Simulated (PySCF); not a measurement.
Input

```
{"job": {"kind": "uv", "xc": "B3LYP", "basis": "def2-SVPD", "nstates": 8, "ntriplets": 3}, "charge": 0, "multiplicity": 1}
Si     2.621232    -1.011069    -0.829468
O      1.295080    -0.553876    -0.025775
C      0.379586     0.462953    -0.316110
C     -0.719836     0.466571     0.716799
C     -1.911071    -0.426439     0.542679
C     -2.055994     1.054963     0.378746
H      2.302363    -1.398719    -2.208714
H      3.030083    -2.122909     0.010695
H      3.608708     0.072650    -0.895502
H     -0.042881     0.307605    -1.317015
H      0.899781     1.431226    -0.316047
H     -0.347539     0.604361     1.724175
H     -1.957764    -1.043105    -0.341898
H     -2.333336    -0.892204     1.419632
H     -2.578297     1.611715     1.141495
H     -2.197714     1.445221    -0.617959
```

Launched as:

```sh
OMP_NUM_THREADS=1 python probes_run.py task.json out
```

Geometry: GFN2-xTB.

All numbers below come from B3LYP/def2-SVPD, SCF density, gas phase in PySCF 2.14.0.

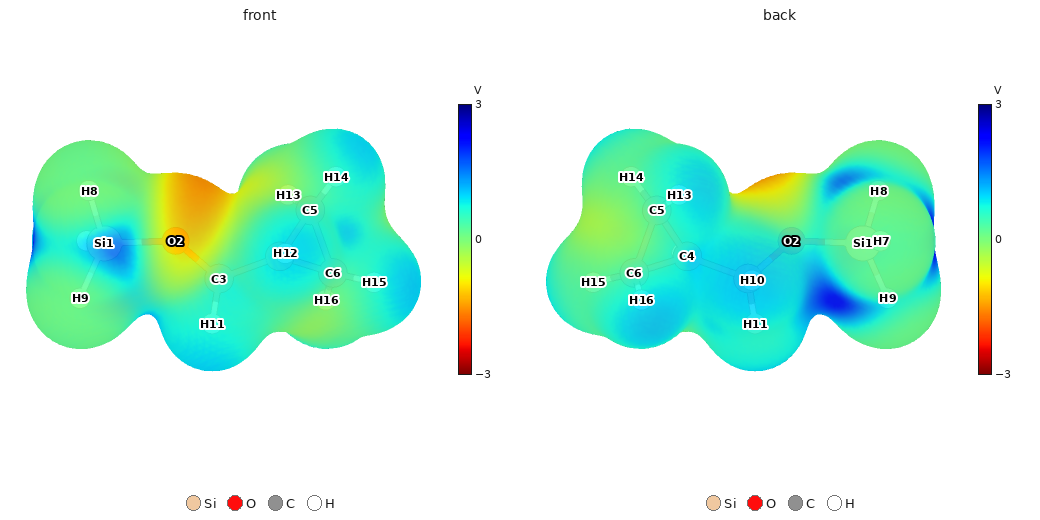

C₄H₁₀OSi (SMILES [SiH3]OCC1CC1). The molecular electrostatic potential painted on the density surface at 0.004 e/bohr³, seen from the front and from behind; red is negative and blue positive.

> Which sites attract a positive test charge, and which a negative one?

A positive charge is drawn to the negative regions and a negative charge to the positive ones. The most negative region (about −1.5 V) lies over O2, the most positive (about +2.3 V) over Si1. O2 is a likely acceptor of a hydrogen bond.

> How polar is the molecule by this calculation?

Its dipole moment is 0.99 D.

Timing: the TDDFT B3LYP/def2-SVPD run behind this (16 atoms in its input) took 37 s on one thread of Arm Neoverse V1, with a peak memory of 0.84 GiB. The host was shared, so the time is rough.
